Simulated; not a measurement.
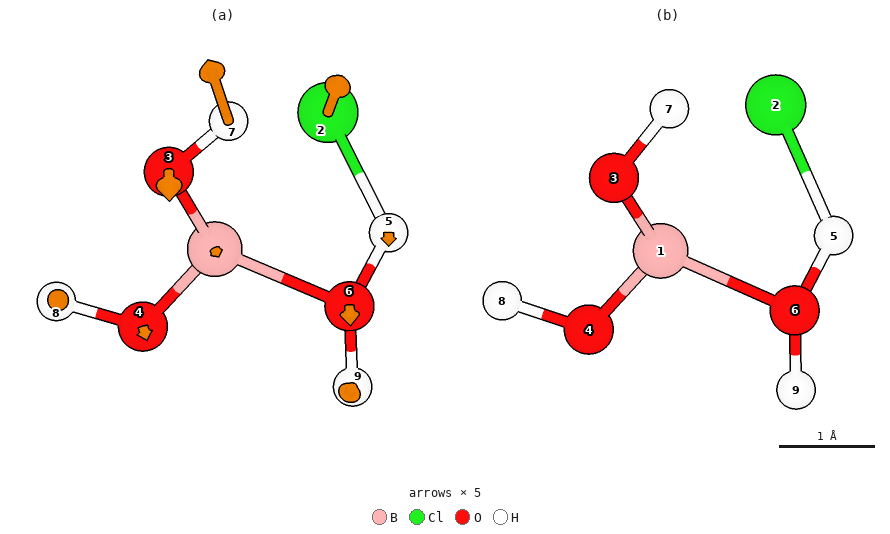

The structure of BH$_{4}$O$_{3}$Cl before (left) and after (right) a constrained relaxation, at one scale. The orange arrows give the displacements, magnified 5 times.

Style: ball-and-stick. Shown at a tilt.

The reaction that was planned forms B1–O6, Cl2–H5 and breaks B1–Cl2, H5–O6 (atoms numbered from 1 in input order).

Level of theory: RKS PBE0-D4/def2-SVP. Settings: held fixed: the distance between atoms 1 (B) and 6 (O), the distance between atoms 2 (Cl) and 5 (H), the distance between atoms 1 (B) and 2 (Cl), the distance between atoms 5 (H) and 6 (O), counting from 1; force threshold 0.04 eV/Å; at most 150 steps.

Question: What changed between the two?

Answer: The energy falls by 1.09 kcal/mol in 6 geometry steps. The largest force component left free by the constraints goes from 0.63 to 0.012 eV/Å. The largest move after the best rigid fit is that of H7, 0.23 Å. By element the largest moves are H 0.23 Å, Cl 0.16 Å, O 0.09 Å, B 0.02 Å. Near-neighbour distances that change, for instance: B1–O3 1.339 → 1.353 Å, B1–O4 1.345 → 1.354 Å, O3–H7 0.956 → 0.962 Å, O6–H9 0.966 → 0.970 Å. Among the angles between lasting bonds that change: B1–O3–H7 117.3° → 113.0°, B1–O4–H8 115.9° → 112.1°. Among other motions, groups turn about B1–O3 by about 20°.

A run of the PBE0-D4/def2-SVP calculation behind this (9 atoms in its input) needed 13 s of wall time on 4 threads of Arm Neoverse V1. Launch command: `dft run in.yaml --threads 4 --pin off --events-out ev --progress --plain --max-ram 9574MiB`. The host was shared with other jobs. The program was a development build.
